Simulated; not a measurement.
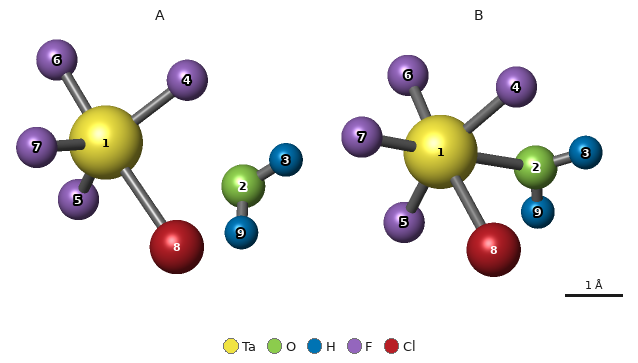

Two geometries of TaH$_{2}$OClF$_{4}$, drawn at one scale. One is the start of a relaxation, the other its converged end. Style: ball-and-stick. Shown from a free direction.

Theory: RKS PBE0/def2-SVP. (no spin polarisation; force threshold 0.03 eV/Å; at most 50 steps)

Q: Which one is relaxed?

A: Structure B is the relaxed one. The run was meant to prepare an end point of a later path (reaction) calculation, from a guessed geometry; whether the relaxed structure still is that end point isn't judged here. Over 11 geometry steps the energy falls by 79.2 kJ/mol. The largest force component goes from 0.84 to 0.029 eV/Å. H9 moves most after the best rigid fit: 0.88 Å. By element the largest moves are H 0.88 Å, F 0.78 Å, O 0.70 Å, Ta 0.33 Å, Cl 0.30 Å. Some distances before and after: Ta1–O2 3.203 → 2.260 Å, Ta1–H3 3.581 → 2.861 Å, Ta1–H9 3.212 → 2.868 Å, Ta1–Cl8 2.436 → 2.354 Å. New bonds form, among them: Ta1–O2 (3.20 → 2.26 Å). Among the angles between lasting bonds that change: F4–Ta1–F5 131.8° → 150.7°, F4–Ta1–F7 115.5° → 104.6°, F5–Ta1–F7 112.7° → 104.6°.

Limits of the set-up: the start holds two separate molecules, 2.6 Å apart at their closest, whose relative position is a soft coordinate and is computed without a dispersion correction.

Time and hardware: the PBE0/def2-SVP relaxation behind this (9 atoms in its input) took 38 s (wall time) on 4 threads of Arm Neoverse V2, with a peak memory of 0.35 GiB. Launch command: `dft run input.yaml --threads 4 --pin off --max-ram 5120MiB --backend cpu --events-out ev --progress --plain --runs-dir out`. The host was shared with other jobs. The program was a development build.
